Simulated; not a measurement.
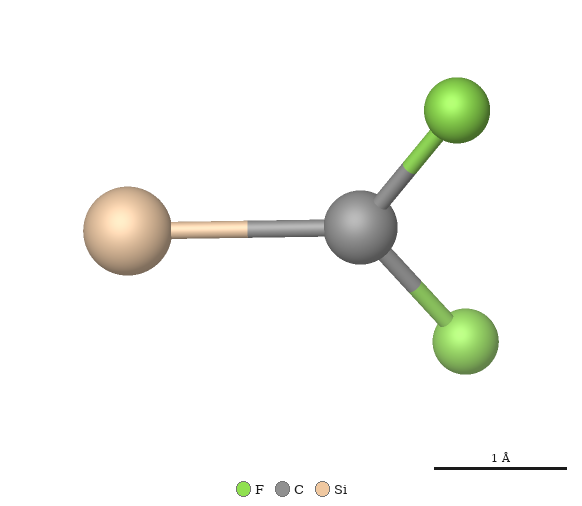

The picture shows a molecular structure as a ball-and-stick model.

Computed geometry: PBE0-D4/def2-TZVP optimisation. No frequency run is at hand to confirm it as a minimum.

Description:

Formula CF₂Si. The point group is C2v. All atoms lie on one plane. Coordination: 1 C trigonal planar.

The parts below concern this one geometry. Atoms keep their numbers from picture to picture.

Geometry

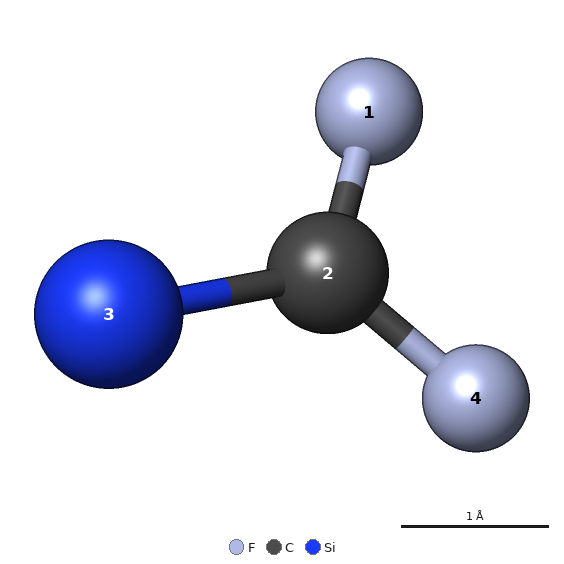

No frequency run is at hand to confirm it as a minimum.

Give the bond lengths.

```json
{"bond": "F1–C2", "length (Å)": "1.326"}
{"bond": "C2–Si3", "length (Å)": "1.768"}
{"bond": "C2–F4", "length (Å)": "1.326"}
```

Electronic properties

No frequency run is at hand to confirm it as a minimum. Method: RKS PBE0-D4/def2-TZVPP.

> Give the HOMO–LUMO gap at this level.

2.75 eV.

> Give the HOMO energy (Kohn–Sham orbital) at this level.

−6.21 eV.

Charges

The questions are on Mulliken charges. No frequency run is at hand to confirm it as a minimum. Level of theory: RKS PBE0-D4/def2-TZVP.

List the Mulliken charges.

```tsv
atom	value (e)
F1	−0.15
C2	0.22
Si3	0.08
F4	−0.15
```

Dipole moment

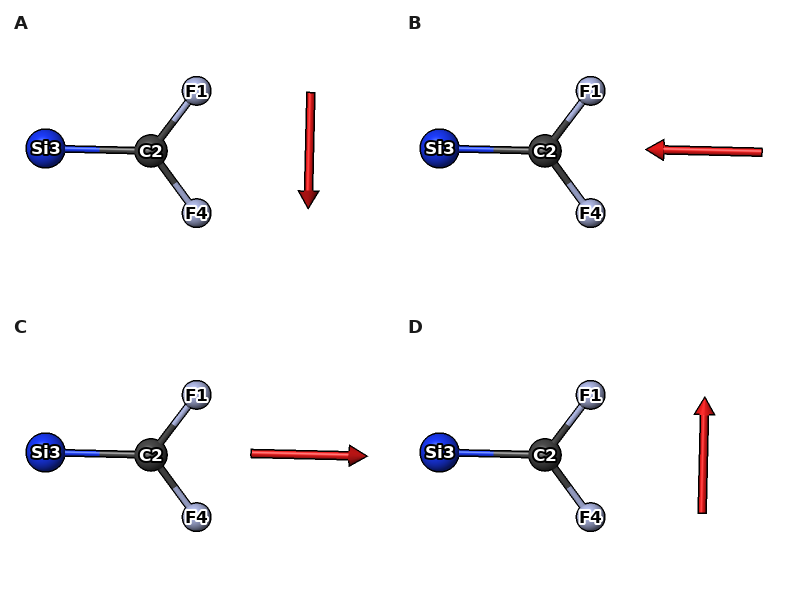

The same molecule four times, each with an arrow. No frequency run is at hand to confirm it as a minimum. Properties computed with RKS PBE0-D4/def2-TZVP.

> Which arrow points along the dipole moment, from the negative to the positive end?

B. The dipole moment is 1.19 D; it points from the side of F1, F4 to the side of Si3 (the outermost atoms at the two ends).

Mulliken values depend strongly on the basis set and can even reverse the polarity of a bond.

Wall time of the runs with 4 atoms in the input: PBE0-D4/def2-TZVPP, 1.6 s; PBE0-D4/def2-TZVP, 14 s. They ran on 2 threads of Arm Neoverse V1. Launch command: `dft run in.yaml --threads 2 --pin off --events-out ev --progress --plain --max-ram 4352MiB`. The times give a sense of scale, and aren't a controlled comparison. The hosts were shared, and the program was a development build.
